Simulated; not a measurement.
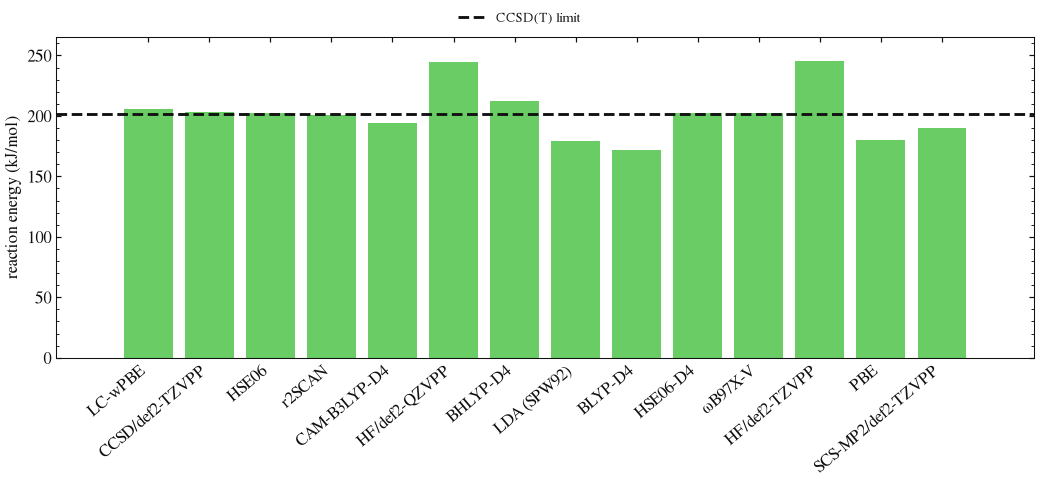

Electronic reaction energy of LiBr ([Li][Br]) + LiHO ([Li][OH]) → Li₂O ([Li][O][Li]) + HBr (Br) (SMILES in brackets) at several levels (functionals in def2-TZVPP unless a basis is named), isolated molecules at PBE0-D4 triple-zeta geometries, minima by their frequencies, no zero-point or thermal terms. The line is frozen-core CCSD(T) at the basis limit (MP2 extrapolated from triple and quadruple zeta, plus CCSD(T) less MP2 in a smaller set). No dispersion term is added to LC-wPBE, HSE06, r2SCAN and PBE. The distance of CCSD/def2-TZVPP and SCS-MP2/def2-TZVPP to the limit includes basis error. The limit lies 5.8 kJ/mol from CCSD(T)/def2-TZVPP, so the line itself is uncertain by a part of that.

### What do zero-point energy and temperature add?

Zero-point change −9.1 kJ/mol; at 298.15 K and 1 bar the CCSD(T) limit plus thermal terms gives an enthalpy of reaction of 193.6 and a free energy of 195.1 kJ/mol (harmonic PBE0-D4 modes, ideal gas).

### Which level comes closest to the line (CCSD(T) limit), and which misses most?

Closest r2SCAN (200.9 kJ/mol), against 201.3 kJ/mol; farthest HF/def2-TZVPP (245.2 kJ/mol).

Note: no scalar relativity up to krypton; outer-core shells are correlated without core-valence functions, which makes the correlated values less sure.
